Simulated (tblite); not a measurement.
# Si3NH7O2: geometry relaxation

- system: Si3NH7O2
- method: GFN2-xTB geometry optimisation, gas phase (tblite 0.8.0)

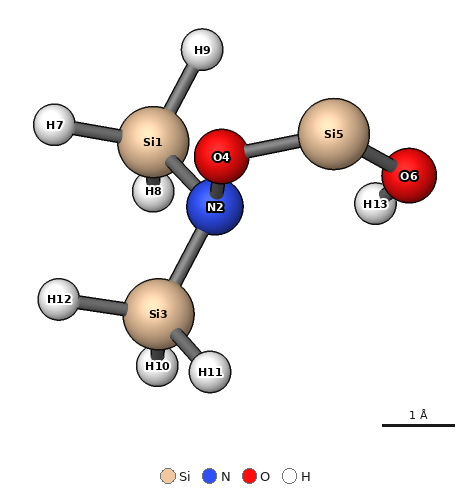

The structure as given in the input (ball-and-stick view, seen at a tilt; atoms are numbered from 1 in the order of the input). Bond lengths as drawn: H–O 0.98 Å, H–Si 1.46 to 1.50 Å, N–O 1.46 Å, N–Si 1.71 Å and O–Si 1.64 to 1.69 Å.

## Input file
```
{"job": {"kind": "relax", "xc": "GFN2-xTB", "basis": "xTB"}, "charge": 0, "multiplicity": 1}
Si     0.087126     0.966032     1.164353
N      0.113564    -0.079227    -0.192797
Si    -1.508682    -0.283752    -0.690083
O      0.771066    -1.345577     0.107260
Si     2.122219    -1.707227    -0.846279
O      2.357309    -0.466208    -1.898284
H     -0.664445     0.320401     2.275868
H     -0.498407     2.284571     0.811258
H      1.484997     1.149154     1.588378
H     -2.126476     1.004525    -1.055609
H     -1.525510    -1.151949    -1.858929
H     -2.291587    -0.948397     0.404046
H      1.696144     0.248497    -1.761338
```

The first line tells a small driver script what to run in tblite; the rest is the geometry in Å.

Run on 1 CPU thread, shared host.

Launched with:
```bash
OMP_NUM_THREADS=1 python <driver script> task.json out
```

## What the program printed
```
step      E/eV     max force
  0    -540.41412    1.892
  1    -540.54343    0.958
  2    -540.62132    0.888
  3    -540.65734    0.655
  4    -540.69797    0.596
  5    -540.71535    0.385
  6    -540.73089    0.516
  7    -540.74806    0.464
  8    -540.76291    0.312
  9    -540.77389    0.269
 10    -540.78470    0.299
 11    -540.80053    0.482
 12    -540.82476    0.548
 13    -540.85569    0.426
 14    -540.87687    0.264
 15    -540.88437    0.207
 16    -540.88977    0.196
 17    -540.89411    0.175
 18    -540.89736    0.150
 19    -540.90013    0.146
 20    -540.90324    0.129
 21    -540.90635    0.167
 22    -540.90863    0.120
 23    -540.90973    0.058
 24    -540.91019    0.058
 25    -540.91063    0.066
 26    -540.91134    0.099
 27    -540.91244    0.108
 28    -540.91396    0.127
 29    -540.91568    0.139
 30    -540.91748    0.144
 31    -540.91944    0.176
 32    -540.92192    0.190
 33    -540.92561    0.187
 34    -540.93058    0.218
 35    -540.93541    0.186
 36    -540.93864    0.134
 37    -540.93995    0.089
 38    -540.94060    0.059
 39    -540.94124    0.068
 40    -540.94195    0.074
 41    -540.94275    0.073
 42    -540.94353    0.074
 43    -540.94412    0.051
 44    -540.94441    0.049
 45    -540.94457    0.035
 46    -540.94469    0.024
 47    -540.94478    0.022
 48    -540.94488    0.022
 49    -540.94498    0.022
 50    -540.94506    0.018
 51    -540.94511    0.019
 52    -540.94519    0.031
 53    -540.94533    0.045
 54    -540.94556    0.054
 55    -540.94584    0.044
 56    -540.94607    0.037
 57    -540.94623    0.038
 58    -540.94640    0.043
 59    -540.94671    0.069
 60    -540.94728    0.087
 61    -540.94803    0.082
 62    -540.94855    0.053
 63    -540.94878    0.030
 64    -540.94888    0.028
 65    -540.94897    0.027
 66    -540.94910    0.027
 67    -540.94927    0.034
 68    -540.94945    0.031
 69    -540.94957    0.023
 70    -540.94966    0.015
 71    -540.94970    0.013
 72    -540.94972    0.011
 73    -540.94973    0.007
```

## Trajectory as extended XYZ (Å, eV, eV/Å), 8 of the 26 frames kept, from step=0 to step=73
```
13
Properties=species:S:1:pos:R:3:forces:R:3 step=0 energy=-540.41412
Si    0.0871    0.9660    1.1644    0.4670   0.7550   1.5810
N     0.1136   -0.0792   -0.1928    0.2770   0.1370  -0.2130
Si   -1.5087   -0.2838   -0.6901   -1.6750  -0.8080  -0.3470
O     0.7711   -1.3456    0.1073    0.8120   0.4240  -1.0370
Si    2.1222   -1.7072   -0.8463   -0.3660   0.1800   0.1900
O     2.3573   -0.4662   -1.8983   -1.0310   0.0000   0.9750
H    -0.6644    0.3204    2.2759    0.2230   0.2820  -0.2290
H    -0.4984    2.2846    0.8113    0.1680  -0.4910  -0.0520
H     1.4850    1.1492    1.5884   -0.1020  -0.0860  -0.1390
H    -2.1265    1.0045   -1.0556    0.3060  -0.1660   0.1300
H    -1.5255   -1.1519   -1.8589    0.1770  -0.1100  -0.0930
H    -2.2916   -0.9484    0.4040    0.1960   0.2390  -0.4670
H     1.6961    0.2485   -1.7613    0.5480  -0.3550  -0.2990
13
Properties=species:S:1:pos:R:3:forces:R:3 step=12 energy=-540.82476
Si    0.1739    1.0020    1.2899   -0.0400  -0.1250  -0.2990
N    -0.0282    0.0232   -0.1404   -0.1580  -0.2250   0.2510
Si   -1.6091   -0.3826   -0.7599    0.3300   0.1880  -0.0620
O     0.7003   -1.2400    0.0679   -0.1350   0.2850  -0.0510
Si    2.0114   -1.6465   -0.7929    0.3150  -0.4470   0.0260
O     2.3273   -0.4663   -1.8507   -0.1350   0.0290   0.0960
H    -0.5366    0.4328    2.4235   -0.0240  -0.0500   0.2040
H    -0.4175    2.2491    0.8412   -0.0140   0.2520   0.0340
H     1.6000    1.0854    1.5638    0.1420  -0.0270  -0.0570
H    -2.1064    0.9451   -1.0899   -0.1460   0.0530  -0.1260
H    -1.4125   -1.2554   -1.9139    0.0850   0.0160  -0.0230
H    -2.4159   -1.0411    0.2489   -0.1820  -0.1700   0.1180
H     1.7306    0.2853   -1.8395   -0.0390   0.2210  -0.1120
13
Properties=species:S:1:pos:R:3:forces:R:3 step=21 energy=-540.90635
Si    0.2055    1.0247    1.3271   -0.0010  -0.1150  -0.0610
N    -0.1339   -0.0156   -0.0238   -0.0220  -0.0400   0.0430
Si   -1.6422   -0.4059   -0.7959    0.1270  -0.0250   0.0300
O     0.6555   -1.2446    0.1123   -0.0530   0.1500  -0.0500
Si    1.9690   -1.6316   -0.7627    0.0070  -0.0230   0.0200
O     2.2842   -0.4474   -1.8199   -0.0780   0.0150   0.0400
H    -0.4013    0.5315    2.5685    0.0310   0.0340  -0.0180
H    -0.3321    2.3221    0.9188    0.0080  -0.0280   0.0050
H     1.6654    1.0190    1.4588   -0.0230   0.0290  -0.0400
H    -2.1843    0.8934   -1.1982    0.0240  -0.0550   0.0220
H    -1.2717   -1.2579   -1.9323   -0.0130   0.0730   0.0160
H    -2.5429   -1.1422    0.0974    0.0020   0.0180  -0.0470
H     1.7460    0.3454   -1.9021   -0.0090  -0.0310   0.0410
13
Properties=species:S:1:pos:R:3:forces:R:3 step=33 energy=-540.92561
Si    0.2351    1.0276    1.3182   -0.0040  -0.0220  -0.1210
N    -0.1363   -0.0376    0.0018   -0.1400  -0.1240   0.0060
Si   -1.6161   -0.4180   -0.8234   -0.0540   0.0330  -0.0570
O     0.6337   -1.2679    0.1650    0.0250   0.0160  -0.0020
Si    1.9534   -1.6526   -0.7161   -0.0940   0.0420   0.0090
O     2.1850   -0.4432   -1.7675    0.0370   0.0030   0.0230
H    -0.2769    0.5718    2.6068   -0.0130  -0.0540   0.0590
H    -0.3428    2.3017    0.9138   -0.0610   0.0770  -0.0270
H     1.6926    1.0599    1.3249    0.1580   0.0290   0.0470
H    -2.1719    0.8928   -1.1762    0.0490  -0.0710   0.0440
H    -1.1992   -1.1743   -2.0138   -0.0230   0.0340   0.0890
H    -2.5642   -1.2079   -0.0178    0.1570   0.0600  -0.0780
H     1.6250    0.3386   -1.7679   -0.0360  -0.0220   0.0070
13
Properties=species:S:1:pos:R:3:forces:R:3 step=42 energy=-540.94353
Si    0.2887    1.0477    1.2916   -0.0190   0.0020  -0.0710
N    -0.1865   -0.0906    0.0761   -0.0180  -0.0280  -0.0030
Si   -1.5937   -0.4205   -0.8772    0.0040   0.0520  -0.0150
O     0.5776   -1.3160    0.2430    0.0050   0.0180  -0.0100
Si    1.8919   -1.6714   -0.6632   -0.0300   0.0070   0.0120
O     2.0768   -0.4191   -1.6754    0.0050  -0.0050   0.0140
H    -0.0841    0.6059    2.6326   -0.0210  -0.0310   0.0570
H    -0.3734    2.2890    0.8949    0.0070  -0.0200  -0.0010
H     1.7488    1.1232    1.1901    0.0370   0.0360   0.0010
H    -2.1490    0.9042   -1.1464    0.0070  -0.0030   0.0060
H    -1.1096   -1.0835   -2.0926    0.0190   0.0100  -0.0170
H    -2.5372   -1.3029   -0.1936   -0.0080  -0.0290   0.0450
H     1.4670    0.3247   -1.6320    0.0120  -0.0090  -0.0170
13
Properties=species:S:1:pos:R:3:forces:R:3 step=54 energy=-540.94556
Si    0.2905    1.0461    1.2865    0.0170   0.0280   0.0430
N    -0.1971   -0.0972    0.0848    0.0330   0.0030  -0.0150
Si   -1.5954   -0.4133   -0.8822   -0.0210  -0.0160  -0.0240
O     0.5636   -1.3236    0.2465   -0.0190   0.0010   0.0220
Si    1.8813   -1.6793   -0.6498    0.0110  -0.0140  -0.0080
O     2.0770   -0.4301   -1.6631    0.0040   0.0050   0.0010
H    -0.0614    0.5937    2.6341    0.0020   0.0010  -0.0120
H    -0.3845    2.2787    0.8903   -0.0210   0.0050   0.0050
H     1.7500    1.1605    1.1749   -0.0030  -0.0060  -0.0090
H    -2.1568    0.9113   -1.1366   -0.0010  -0.0080   0.0110
H    -1.0975   -1.0524   -2.1071   -0.0110   0.0130   0.0030
H    -2.5198   -1.3178   -0.1969   -0.0060  -0.0030  -0.0070
H     1.4675    0.3144   -1.6335    0.0160  -0.0090  -0.0110
13
Properties=species:S:1:pos:R:3:forces:R:3 step=63 energy=-540.94878
Si    0.2885    1.0642    1.2834    0.0000   0.0080   0.0000
N    -0.2059   -0.0818    0.0862   -0.0140   0.0060   0.0060
Si   -1.6008   -0.3956   -0.8884    0.0020  -0.0040  -0.0120
O     0.5417   -1.3147    0.2658   -0.0130  -0.0060  -0.0040
Si    1.8593   -1.7175   -0.6059    0.0130  -0.0080   0.0000
O     2.1135   -0.5001   -1.6439    0.0050  -0.0040  -0.0090
H     0.0188    0.5762    2.6369   -0.0100  -0.0010  -0.0060
H    -0.4660    2.2637    0.9305    0.0190   0.0120   0.0190
H     1.7386    1.2330    1.1145   -0.0170   0.0100  -0.0130
H    -2.2217    0.9127   -1.0788    0.0230   0.0000   0.0110
H    -1.0889   -0.9524   -2.1482   -0.0120  -0.0030   0.0070
H    -2.4901   -1.3617   -0.2427    0.0060  -0.0130  -0.0040
H     1.5305    0.2646   -1.6614   -0.0010   0.0030   0.0050
13
Properties=species:S:1:pos:R:3:forces:R:3 step=73 energy=-540.94973
Si    0.2883    1.0724    1.2791    0.0020  -0.0010   0.0010
N    -0.2189   -0.0833    0.0966    0.0000   0.0010   0.0000
Si   -1.6015   -0.3935   -0.8952    0.0020  -0.0010  -0.0030
O     0.5281   -1.3170    0.2757   -0.0010   0.0030   0.0060
Si    1.8478   -1.7311   -0.5862   -0.0010  -0.0010   0.0000
O     2.1168   -0.5236   -1.6323   -0.0010   0.0010  -0.0020
H     0.0550    0.5740    2.6350    0.0010  -0.0040  -0.0010
H    -0.4829    2.2700    0.9588    0.0020   0.0010  -0.0020
H     1.7298    1.2676    1.0709   -0.0030   0.0000   0.0000
H    -2.2286    0.9157   -1.0510   -0.0020  -0.0010   0.0000
H    -1.0840   -0.9144   -2.1680   -0.0020   0.0000   0.0010
H    -2.4744   -1.3926   -0.2777    0.0000   0.0010  -0.0010
H     1.5418    0.2467   -1.6577    0.0010   0.0020   0.0010
```

## Key numbers

```json
{"quantity": "outcome", "value": "converged"}
{"quantity": "total energy", "value": "−540.9497 eV"}
{"quantity": "wall time", "value": "3.8 s"}
{"quantity": "peak memory", "value": "0.18 GiB"}
```

Hardware: one thread of AMD EPYC 7R43. The machine was shared with other jobs.
